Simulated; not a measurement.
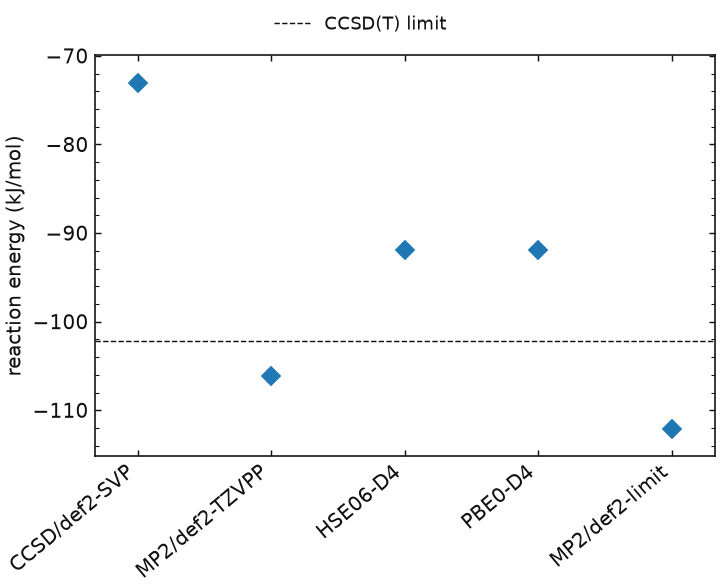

Electronic reaction energy of CH₅GaO (C[O][GaH2]) + SnH₄O₂ ([OH][SnH2][OH]) → CH₆O₂Sn ([CH3][SnH]([OH])[OH]) + GaH₃O ([OH][GaH2]) (SMILES in brackets) at several levels (functionals in def2-TZVPP unless a basis is named), isolated molecules at PBE0-D4 triple-zeta geometries, minima by their frequencies, no zero-point or thermal terms. The line is frozen-core CCSD(T) at the basis limit (MP2 extrapolated from triple and quadruple zeta, plus CCSD(T) less MP2 in a smaller set). The distance of CCSD/def2-SVP and MP2/def2-TZVPP to the limit includes basis error. Core potentials past Kr. The limit lies 6.0 kJ/mol from CCSD(T)/def2-TZVPP, so the line itself is uncertain by a part of that.

Question: Which level comes closest to the line (CCSD(T) limit), and which misses most?

Answer: Closest MP2/def2-TZVPP (−106.1 kJ/mol), against −102.2 kJ/mol; farthest CCSD/def2-SVP (−73.1 kJ/mol).

Question: What do zero-point energy and temperature add?

Answer: Zero-point change 2.6 kJ/mol; at 298.15 K and 1 bar the CCSD(T) limit plus thermal terms gives an enthalpy of reaction of −98.0 and a free energy of −102.4 kJ/mol (harmonic PBE0-D4 modes, ideal gas).

Caveats: no scalar relativity up to krypton; outer-core shells are correlated without core-valence functions, which makes the correlated values less sure; spin-orbit coupling is left out, and with Sn it can shift these values.
